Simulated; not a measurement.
# AlClH5NOSi: molecular dynamics

Aim: follow the molecule's vibrations and see whether its bonds hold. The start is relaxed first. Runs: 150 steps of 0.5 fs under a Langevin thermostat at 300 K; 150 steps of 1 fs under a Langevin thermostat at 1000 K.

All numbers below are computed with an electronic-structure code (RKS PBE0/def2-SVP).

## Step 1: Starting point

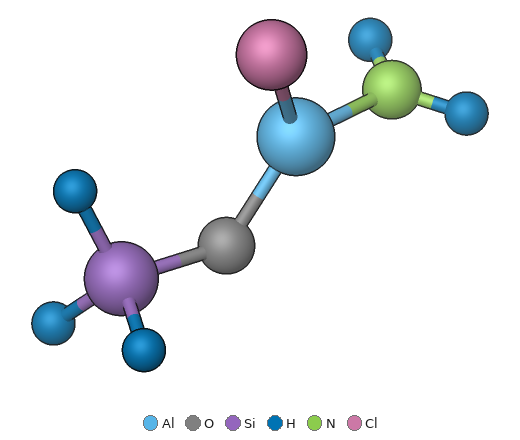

The starting structure, seen from a free direction (aluminium blue, oxygen grey, silicon purple, hydrogen blue, nitrogen green, chlorine pink).

Structure file:

```xyz
10

Al    0.0000    0.0000    0.0000
O     0.0000    0.0000    1.7800
Si   -1.3147   -0.4067    2.7436
H    -2.2390   -1.2403    1.9804
H    -0.8506   -1.1432    3.9157
H    -1.9987    0.8095    3.1733
N     1.6627    0.0000   -0.9600
H     2.1293   -0.9179   -1.2118
H     2.1141    0.9179   -1.2382
Cl   -1.9312    0.0000   -1.1150
```

## Step 2: Preparing the start

Input file input.yaml:

```yaml
crystal:
  periodic: [false, false, false]
  atoms:
    - { symbol: Al, position_ang: [0.0, 0.0, 0.0] }
    - { symbol: O, position_ang: [0.0, 0.0, 1.78] }
    - { symbol: Si, position_ang: [-1.3147, -0.4067, 2.7436] }
    - { symbol: H, position_ang: [-2.239, -1.2403, 1.9804] }
    - { symbol: H, position_ang: [-0.8506, -1.1432, 3.9157] }
    - { symbol: H, position_ang: [-1.9987, 0.8095, 3.1733] }
    - { symbol: "N", position_ang: [1.6627, 0.0, -0.96] }
    - { symbol: H, position_ang: [2.1293, -0.9179, -1.2118] }
    - { symbol: H, position_ang: [2.1141, 0.9179, -1.2382] }
    - { symbol: Cl, position_ang: [-1.9312, 0.0, -1.115] }
basis:
  gaussian: { orbitals: def2-SVP }
hamiltonian:
  xc: pbe0
relax:
  f_tol: 0.02
  max_steps: 40
```

Launch:

```console
$ dft run input.yaml --threads 2 --pin off --max-ram 3072MiB --backend cpu --events-out ev --progress --plain --runs-dir out
```

The log of the run, cut to the lines that bear on the results:

```text
Warning: RAYON_NUM_THREADS=2 ignored (pool sized by the plan → 2); use --threads N
[...]
Functional definition: PBE0
[...]
1079 factors; integrals over basis functions are off by at most 4.2e-4 eV
[...]
mean field -30594.28376017 eV, -1124.3191906360 hartree, gradient 2.3e-5 eV, S^2 0.000000; 0 other end points of the search recorded, 0 dependent functions left out
[...]
reference -30594.28379273 eV, -1124.3191918323 hartree; 32, 32 occupied and 75, 75 virtual orbitals, 1079 factors
relax step   1: F+E_penalty+E_count = -30594.28376017 eV  Δ(F+E_penalty+E_count) = +0.000e0 eV  max|allowed force component| = 2.030e0 eV/Å  Δτ_max = 0.0000 Å  (27 SCF iters, accepted)
[...]
relax step   4: F+E_penalty+E_count = -30595.00400825 eV  Δ(F+E_penalty+E_count) = -2.497e-2 eV  max|allowed force component| = 3.260e-1 eV/Å  Δτ_max = 0.0685 Å  (29 SCF iters, accepted)
[...]
relax step   7: F+E_penalty+E_count = -30595.19744834 eV  Δ(F+E_penalty+E_count) = -9.008e-2 eV  max|allowed force component| = 7.507e-1 eV/Å  Δτ_max = 0.1995 Å  (28 SCF iters, accepted)
[...]
relax step  10: F+E_penalty+E_count = -30595.37554355 eV  Δ(F+E_penalty+E_count) = -2.069e-2 eV  max|allowed force component| = 1.284e-1 eV/Å  Δτ_max = 0.1677 Å  (28 SCF iters, accepted)
[...]
relax step  11: F+E_penalty+E_count = -30595.37768602 eV  Δ(F+E_penalty+E_count) = -2.142e-3 eV  max|allowed force component| = 7.578e-2 eV/Å  Δτ_max = 0.0452 Å  (29 SCF iters, accepted)
[...]
relax step  12: F+E_penalty+E_count = -30595.37857946 eV  Δ(F+E_penalty+E_count) = -8.934e-4 eV  max|allowed force component| = 9.522e-2 eV/Å  Δτ_max = 0.0564 Å  (29 SCF iters, accepted)
[...]
1079 factors; integrals over basis functions are off by at most 4.7e-4 eV
```

## Step 3: More of the same log: start relaxed

The log, continued, cut to the lines that bear on the results:

```text
[...]
mean field -30595.37910448 eV, -1124.3594437967 hartree, gradient 1.0e-5 eV, S^2 0.000000; 0 other end points of the search recorded, 0 dependent functions left out
[...]
reference -30595.37913626 eV, -1124.3594449649 hartree; 32, 32 occupied and 75, 75 virtual orbitals, 1079 factors
relax step  13: F+E_penalty+E_count = -30595.37910448 eV  Δ(F+E_penalty+E_count) = -5.250e-4 eV  max|allowed force component| = 6.599e-2 eV/Å  Δτ_max = 0.0177 Å  (29 SCF iters, accepted)
[...]
relax step  15: F+E_penalty+E_count = -30595.38156926 eV  Δ(F+E_penalty+E_count) = -4.557e-4 eV  max|allowed force component| = 9.255e-3 eV/Å  Δτ_max = 0.0301 Å  (29 SCF iters, accepted)
[...]
relax step  17: F+E_penalty+E_count = -30595.38097263 eV  Δ(F+E_penalty+E_count) = +6.306e-4 eV  max|allowed force component| = 3.743e-2 eV/Å  Δτ_max = 0.1000 Å  (29 SCF iters, rejected (line search))
[...]
Atom 0 at    -0.120730     0.124638    -0.275158 Å, force     0.006041    -0.001625    -0.003506 eV/Å
Atom 1 at    -0.592906    -0.238325     1.304588 Å, force    -0.012281    -0.004165     0.017892 eV/Å
Atom 2 at    -1.312702    -0.537456     2.755617 Å, force     0.010604     0.003160    -0.010251 eV/Å
Atom 3 at    -2.411554    -1.538673     2.599629 Å, force     0.001134    -0.000302     0.000805 eV/Å
Atom 4 at    -0.306143    -1.081535     3.718059 Å, force    -0.006407     0.004096    -0.006153 eV/Å
Atom 5 at    -1.885270     0.720421     3.325289 Å, force     0.003515    -0.003176    -0.001533 eV/Å
Atom 6 at     1.551155    -0.034083    -0.784658 Å, force    -0.003067     0.001521    -0.004976 eV/Å
Atom 7 at     2.311450    -0.343301    -0.190730 Å, force    -0.000457     0.001697     0.000299 eV/Å
Atom 8 at     1.887355     0.170708    -1.718183 Å, force    -0.001793    -0.001272     0.004608 eV/Å
Atom 9 at    -1.548755     0.776907    -1.666454 Å, force     0.002710     0.000067     0.002814 eV/Å
Dipole moment:     0.447406    -0.091040     0.031778 e Å
```

Run time: 67 s. Hardware: 2 threads of Arm Neoverse V2, shared host; peak memory 0.23 GiB.

The steps of the relaxation:

| step | energy from step 1 (eV) | largest force component (eV/Å) |
| --- | --- | --- |
| 1 | 0.0000 | 2.0299 |
| 2 | -0.5862 | 1.0138 |
| 3 | -0.6953 | 0.4388 |
| 4 | -0.7202 | 0.3260 |
| 5 | -0.7716 | 0.7755 |
| 6 | -0.8236 | 1.1394 |
| 7 | -0.9137 | 0.7507 |
| 8 | -1.0177 | 0.4532 |
| 9 | -1.0711 | 0.2084 |
| 10 | -1.0918 | 0.1284 |
| 11 | -1.0939 | 0.0758 |
| 12 | -1.0948 | 0.0952 |
| 13 | -1.0953 | 0.0660 |
| 14 | -1.0974 | 0.0385 |
| 15 | -1.0978 | 0.0093 |
| 16 | -1.0978 | 0.0616 |
| 17x | -1.0972 | 0.0374 |
| 18 | -1.0980 | 0.0306 |
| 19 | -1.0981 | 0.0162 |
| 20x | -1.0981 | 0.0328 |
| 21 | -1.0982 | 0.0179 |

Step 1 is the start. 2 steps were tried and not accepted (17, 20; marked x where the table lists them).

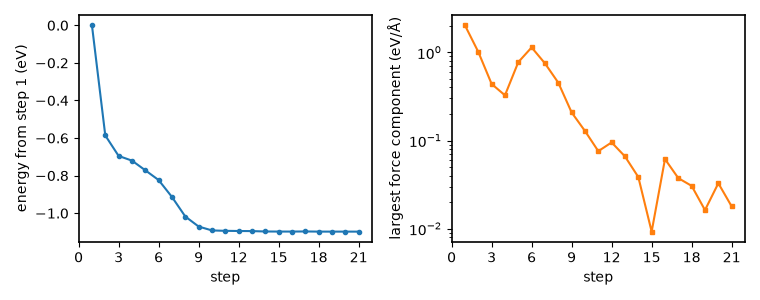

How energy and force went from step to step.

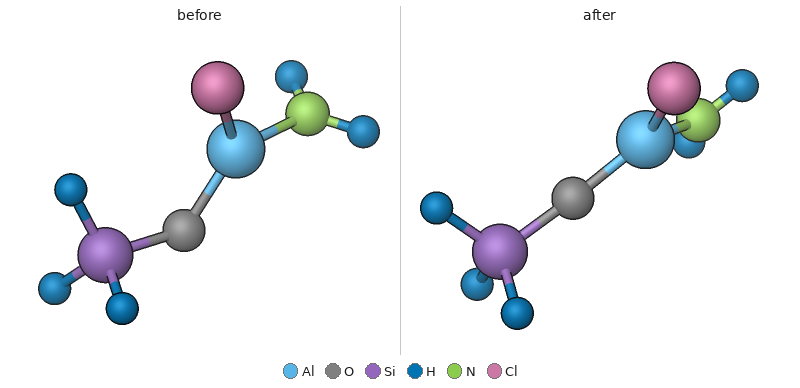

The structure before (left) and after (right), drawn at the same scale.

After: Bond lengths: Al1–O2 1.688 Å, O2–Si3 1.647 Å, Si3–H4 1.495 Å, Si3–H5 1.495 Å, Si3–H6 1.495 Å, Al1–N7 1.755 Å, N7–H8 1.013 Å, N7–H9 1.013 Å, Al1–Cl10 2.098 Å. Angles: Al1–O2–Si3 170.3°, O2–Al1–N7 121.2°, O2–Al1–Cl10 119.8°, N7–Al1–Cl10 119.0°, O2–Si3–H4 110.5°, O2–Si3–H5 109.8°, O2–Si3–H6 110.5°, H4–Si3–H5 108.6°, H4–Si3–H6 108.8°, H5–Si3–H6 108.6°, Al1–N7–H8 124.9°, Al1–N7–H9 124.4°, H8–N7–H9 110.7°.

## Step 4: Run 1

150 steps of 0.5 fs under a Langevin thermostat at 300 K, from the relaxed start.

Input file input.yaml:

```yaml
crystal:
  periodic: [false, false, false]
  atoms:
    - { symbol: Al, position_ang: [-0.12073, 0.124638, -0.275158] }
    - { symbol: O, position_ang: [-0.592906, -0.238325, 1.304588] }
    - { symbol: Si, position_ang: [-1.312702, -0.537456, 2.755617] }
    - { symbol: H, position_ang: [-2.411554, -1.538673, 2.599629] }
    - { symbol: H, position_ang: [-0.306143, -1.081535, 3.718059] }
    - { symbol: H, position_ang: [-1.88527, 0.720421, 3.325289] }
    - { symbol: "N", position_ang: [1.551155, -0.034083, -0.784658] }
    - { symbol: H, position_ang: [2.31145, -0.343301, -0.19073] }
    - { symbol: H, position_ang: [1.887355, 0.170708, -1.718183] }
    - { symbol: Cl, position_ang: [-1.548755, 0.776907, -1.666454] }
basis:
  gaussian: { orbitals: def2-SVP }
hamiltonian:
  xc: pbe0
md:
  timestep: 0.5
  n_steps: 150
  ensemble: nvt_langevin
  temperature: 300.0
  initial_velocities: maxwell_boltzmann
  seed: 666314
  friction: 0.01
```

Launch:

```console
$ dft run input.yaml --threads 2 --pin off --max-ram 3072MiB --backend cpu --events-out ev --progress --plain --runs-dir out
```

The log of the run, cut to the lines that bear on the results:

```text
Warning: RAYON_NUM_THREADS=2 ignored (pool sized by the plan → 2); use --threads N
[...]
[... 1 set-up line as earlier in the session ...]
[...]
1081 factors; integrals over basis functions are off by at most 4.2e-4 eV
[...]
mean field -30595.38193676 eV, -1124.3595478812 hartree, gradient 6.3e-5 eV, S^2 0.000000; 0 other end points of the search recorded, 0 dependent functions left out
[...]
reference -30595.38196902 eV, -1124.3595490669 hartree; 32, 32 occupied and 75, 75 virtual orbitals, 1081 factors
md step     0: t =     0.00 fs  T =   270.0 K  F+E_penalty+E_count = -30595.38193676 eV  E_kin = 0.349002 eV  (24 SCF iters)
[...]
md step    18: t =     9.00 fs  T =   154.1 K  F+E_penalty+E_count = -30595.22287223 eV  E_kin = 0.199206 eV  (24 SCF iters)
[...]
md step    36: t =    18.00 fs  T =   199.8 K  F+E_penalty+E_count = -30595.22505171 eV  E_kin = 0.258261 eV  (25 SCF iters)
[...]
md step    54: t =    27.00 fs  T =   275.5 K  F+E_penalty+E_count = -30595.22117102 eV  E_kin = 0.356137 eV  (25 SCF iters)
[...]
md step    72: t =    36.00 fs  T =   242.7 K  F+E_penalty+E_count = -30595.22888702 eV  E_kin = 0.313747 eV  (30 SCF iters)
md step    73: t =    36.50 fs  T =   259.1 K  F+E_penalty+E_count = -30595.23579715 eV  E_kin = 0.334955 eV  (30 SCF iters)
md step    74: t =    37.00 fs  T =   265.2 K  F+E_penalty+E_count = -30595.23575106 eV  E_kin = 0.342832 eV  (30 SCF iters)
```

## Step 5: The output, continued: dynamics from the start

The log, continued, cut to the lines that bear on the results:

```text
md step    75: t =    37.50 fs  T =   249.2 K  F+E_penalty+E_count = -30595.23011179 eV  E_kin = 0.322157 eV  (30 SCF iters)
[...]
md step    94: t =    47.00 fs  T =   311.5 K  F+E_penalty+E_count = -30595.23911014 eV  E_kin = 0.402686 eV  (30 SCF iters)
[...]
md step   113: t =    56.50 fs  T =   232.0 K  F+E_penalty+E_count = -30595.18966766 eV  E_kin = 0.299863 eV  (25 SCF iters)
[...]
md step   132: t =    66.00 fs  T =   222.6 K  F+E_penalty+E_count = -30595.15333039 eV  E_kin = 0.287691 eV  (25 SCF iters)
[...]
md step   149: t =    74.50 fs  T =   216.6 K  F+E_penalty+E_count = -30595.14049522 eV  E_kin = 0.279976 eV  (24 SCF iters)
[...]
md step   150: t =    75.00 fs  T =   236.6 K  F+E_penalty+E_count = -30595.16430988 eV  E_kin = 0.305890 eV  (25 SCF iters)
Total energy: -30595.16434204 eV, -1124.3515514227 hartree
Atom 0 at    -0.141304     0.109818    -0.363641 Å, force     0.368889     0.078127     0.461942 eV/Å
Atom 1 at    -0.444752    -0.341164     1.229383 Å, force     0.273513     0.092356    -0.280712 eV/Å
Atom 2 at    -0.922359    -0.213256     2.782366 Å, force     0.866547     0.236924     0.924647 eV/Å
Atom 3 at    -1.844608    -1.297594     3.021964 Å, force    -0.752831    -0.653449     0.321213 eV/Å
Atom 4 at     0.266065    -0.406645     3.731651 Å, force    -0.405140     0.134764    -0.405923 eV/Å
Atom 5 at    -1.555455     1.098459     3.148245 Å, force     0.042102    -0.053436    -0.214202 eV/Å
Atom 6 at     1.469497     0.254330    -1.033167 Å, force    -1.782529     0.485609    -1.342365 eV/Å
Atom 7 at     2.291427     0.155660    -0.506510 Å, force     1.540520    -0.056914     0.498256 eV/Å
Atom 8 at     1.535415     0.787305    -1.911491 Å, force     0.494131    -0.451617     0.626612 eV/Å
Atom 9 at    -1.752694     0.792249    -1.438460 Å, force    -0.645202     0.187637    -0.589469 eV/Å
Dipole moment:     0.408193     0.035682    -0.093273 e Å
```

It took 6.6 min on 2 threads of Arm Neoverse V2, shared host; peak memory 0.23 GiB.

## Step 6: The trajectory

The trajectory, every 11 steps (energies from step 0):

| time (fs) | T (K) | potential energy change (meV/atom) |
| --- | --- | --- |
| 0.0 | 270 | 0.0 |
| 5.5 | 195 | 9.6 |
| 11.0 | 120 | 19.5 |
| 16.5 | 201 | 15.0 |
| 22.0 | 322 | 9.5 |
| 27.5 | 286 | 15.2 |
| 33.0 | 212 | 20.6 |
| 38.5 | 248 | 16.9 |
| 44.0 | 344 | 12.6 |
| 49.5 | 269 | 18.6 |
| 55.0 | 231 | 17.9 |
| 60.5 | 239 | 21.3 |
| 66.0 | 223 | 22.9 |
| 71.5 | 236 | 22.0 |
| 75.0 | 237 | 21.8 |

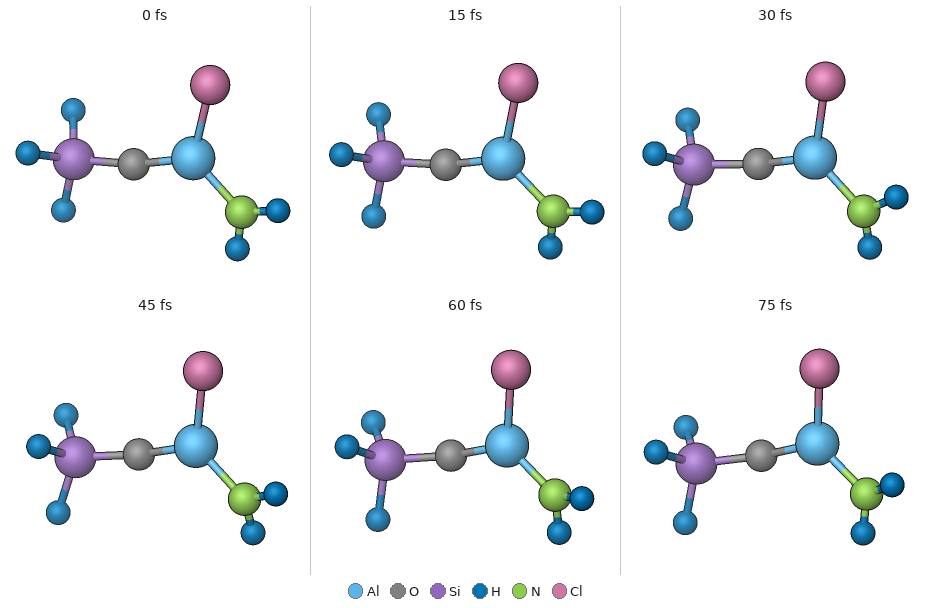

The system at six times, viewed from a chosen angle. Sticks join atoms within a bonding distance in each frame.

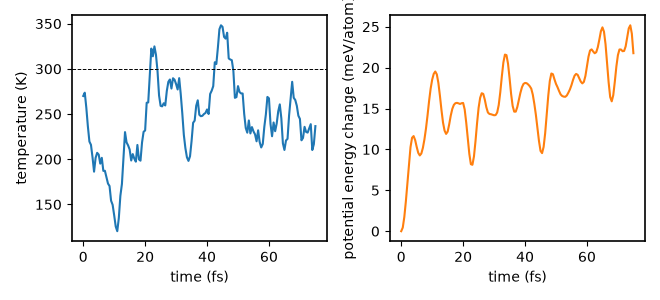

Time series of the run, each on its own scale. The dashed line is the set temperature.

## Step 7: Snapshots as a file

Extended XYZ, with forces in eV/Å:

```xyz
10
time_fs=9.5 T=150 dE=0.1743
Al   -0.117    0.110   -0.255    0.156    0.433   -1.649
O    -0.562   -0.295    1.300   -0.327   -0.187    0.421
Si   -1.291   -0.527    2.761    1.187    0.538    1.212
H    -2.354   -1.572    2.729    0.018    0.035   -0.072
H    -0.137   -0.933    3.757   -1.022    0.137   -0.686
H    -1.831    0.807    3.298    0.055   -0.642   -0.314
N     1.561   -0.011   -0.838   -1.062   -0.093    1.007
H     2.221   -0.354   -0.155    0.452   -0.068   -0.076
H     1.957    0.086   -1.754    0.112    0.080   -0.359
Cl   -1.588    0.802   -1.657    0.431   -0.232    0.515
10
time_fs=19.0 T=219 dE=0.1555
Al   -0.101    0.107   -0.266   -0.618    0.239   -0.634
O    -0.559   -0.349    1.299    0.289    0.148   -0.922
Si   -1.236   -0.504    2.775   -0.741    0.388   -0.647
H    -2.312   -1.505    2.775   -0.274   -0.392    0.006
H    -0.187   -0.867    3.658    1.039   -0.486    1.192
H    -1.825    0.775    3.197   -0.188    0.435    0.206
N     1.561    0.025   -0.843   -0.153   -0.060   -0.141
H     2.323   -0.385   -0.333    0.259   -0.188    0.558
H     1.898    0.145   -1.788   -0.308    0.216   -0.240
Cl   -1.623    0.809   -1.634    0.694   -0.300    0.621
10
time_fs=28.0 T=288 dE=0.1451
Al   -0.098    0.112   -0.299   -0.251   -0.064    0.241
O    -0.543   -0.384    1.263    0.032    0.106    0.068
Si   -1.184   -0.470    2.787    0.384    0.094    0.161
H    -2.264   -1.509    2.813    0.078    0.031    0.079
H    -0.075   -0.869    3.800   -0.713    0.326   -0.573
H    -1.808    0.875    3.139    0.282   -0.442    0.045
N     1.575    0.066   -0.864   -1.440    0.250   -0.005
H     2.416   -0.301   -0.467    0.408   -0.146    0.094
H     1.625    0.299   -1.841    0.650    0.038   -0.429
Cl   -1.648    0.808   -1.597    0.570   -0.193    0.319
10
time_fs=37.5 T=249 dE=0.1518
Al   -0.111    0.109   -0.324    0.177    0.001    0.203
O    -0.523   -0.378    1.238    0.096   -0.121    0.764
Si   -1.129   -0.425    2.784   -0.614    0.010   -0.269
H    -2.202   -1.478    2.863    0.114    0.132   -0.065
H    -0.187   -0.750    3.901    0.313    0.029   -0.321
H    -1.740    0.908    3.110    0.070   -0.098   -0.022
N     1.557    0.136   -0.893   -1.510    0.577   -0.815
H     2.414   -0.258   -0.619    1.118   -0.675    0.865
H     1.668    0.430   -1.853    0.035    0.191   -0.335
Cl   -1.669    0.804   -1.557    0.201   -0.045   -0.007
10
time_fs=47.0 T=312 dE=0.1428
Al   -0.124    0.093   -0.331    0.419    0.404   -0.203
O    -0.515   -0.352    1.248    0.569   -0.292   -0.797
Si   -1.087   -0.371    2.766   -0.286    0.589   -0.002
H    -2.098   -1.397    2.919   -0.643   -0.653    0.102
H    -0.053   -0.588    3.754    0.793   -0.250    0.569
H    -1.660    0.953    3.044   -0.332    0.434    0.204
N     1.537    0.211   -0.957   -1.293    0.300   -0.248
H     2.299   -0.313   -0.592    0.820   -0.355    0.299
H     1.753    0.622   -1.863    0.001   -0.167    0.191
Cl   -1.693    0.805   -1.522   -0.047   -0.011   -0.115
10
time_fs=56.0 T=220 dE=0.1901
Al   -0.122    0.082   -0.337   -0.094    0.845   -1.012
O    -0.483   -0.345    1.224   -0.108   -0.441    0.566
Si   -1.047   -0.314    2.766    0.520    0.079    0.829
H    -2.069   -1.419    2.990    0.365    0.384   -0.021
H     0.211   -0.518    3.675   -1.030    0.113   -0.417
H    -1.679    1.050    3.065    0.227   -0.606   -0.054
N     1.493    0.248   -1.002   -0.536    0.108   -0.125
H     2.247   -0.225   -0.556    0.884   -0.276    0.291
H     1.803    0.766   -1.817   -0.149   -0.159    0.052
Cl   -1.720    0.799   -1.495   -0.079   -0.048   -0.108
10
time_fs=65.5 T=221 dE=0.2439
Al   -0.124    0.084   -0.364   -1.373    0.396    0.308
O    -0.457   -0.348    1.219   -0.006   -0.105    0.259
Si   -0.985   -0.254    2.771   -1.505   -0.659   -0.538
H    -1.987   -1.360    3.055    0.228    0.239   -0.133
H     0.129   -0.477    3.621    1.219   -0.068    1.044
H    -1.689    1.011    3.116    0.111    0.235   -0.116
N     1.440    0.250   -1.011    1.241    0.889   -1.661
H     2.283   -0.021   -0.566    0.915   -0.483    0.725
H     1.728    0.816   -1.823   -0.576   -0.464    0.401
Cl   -1.744    0.791   -1.467   -0.255    0.021   -0.290
10
time_fs=75.0 T=237 dE=0.2176
Al   -0.141    0.110   -0.364    0.369    0.078    0.462
O    -0.445   -0.341    1.229    0.274    0.092   -0.281
Si   -0.922   -0.213    2.782    0.867    0.237    0.925
H    -1.845   -1.298    3.022   -0.753   -0.653    0.321
H     0.266   -0.407    3.732   -0.405    0.135   -0.406
H    -1.556    1.099    3.148    0.042   -0.053   -0.214
N     1.470    0.254   -1.033   -1.782    0.486   -1.342
H     2.291    0.156   -0.506    1.540   -0.057    0.498
H     1.535    0.787   -1.911    0.494   -0.452    0.627
Cl   -1.753    0.792   -1.438   -0.645    0.188   -0.590
```

Reading of run 1. Against a set 300 K the second half averages 258 K with a spread of 36 K; 19 meV/atom has gone into potential energy, and a thermostat that acts over some 100 fs has not made it up in 75 fs. The bonding pattern survives the run.

## Step 8: Run 2

150 steps of 1 fs under a Langevin thermostat at 1000 K, from the relaxed start.

Changes to input.yaml since step 4:

```diff
@@ -18,8 +18,8 @@
 md:
-  timestep: 0.5
+  timestep: 1.0
   n_steps: 150
   ensemble: nvt_langevin
-  temperature: 300.0
+  temperature: 1000.0
   initial_velocities: maxwell_boltzmann
-  seed: 666314
-  friction: 0.01
+  seed: 509308
+  friction: 0.001
```

Launch:

```console
$ dft run input.yaml --threads 2 --pin off --max-ram 3072MiB --backend cpu --events-out ev --progress --plain --runs-dir out
```

The log of the run, cut to the lines that bear on the results:

```text
Warning: RAYON_NUM_THREADS=2 ignored (pool sized by the plan → 2); use --threads N
[...]
[... 1 set-up line as earlier in the session ...]
[...]
1081 factors; integrals over basis functions are off by at most 4.2e-4 eV
[...]
mean field -30595.38193676 eV, -1124.3595478812 hartree, gradient 6.3e-5 eV, S^2 0.000000; 0 other end points of the search recorded, 0 dependent functions left out
[...]
reference -30595.38196902 eV, -1124.3595490669 hartree; 32, 32 occupied and 75, 75 virtual orbitals, 1081 factors
md step     0: t =     0.00 fs  T =   900.0 K  F+E_penalty+E_count = -30595.38193676 eV  E_kin = 1.163340 eV  (24 SCF iters)
[...]
md step    18: t =    18.00 fs  T =   463.0 K  F+E_penalty+E_count = -30594.80101374 eV  E_kin = 0.598411 eV  (30 SCF iters)
[...]
md step    36: t =    36.00 fs  T =   589.8 K  F+E_penalty+E_count = -30594.87514737 eV  E_kin = 0.762352 eV  (30 SCF iters)
[...]
md step    54: t =    54.00 fs  T =   547.8 K  F+E_penalty+E_count = -30594.76152267 eV  E_kin = 0.708110 eV  (30 SCF iters)
[...]
md step    72: t =    72.00 fs  T =   698.8 K  F+E_penalty+E_count = -30594.91529139 eV  E_kin = 0.903247 eV  (26 SCF iters)
md step    73: t =    73.00 fs  T =   673.5 K  F+E_penalty+E_count = -30594.86431132 eV  E_kin = 0.870617 eV  (29 SCF iters)
md step    74: t =    74.00 fs  T =   695.5 K  F+E_penalty+E_count = -30594.87380708 eV  E_kin = 0.899006 eV  (30 SCF iters)
```

(Part 1 of 2 ends here.)
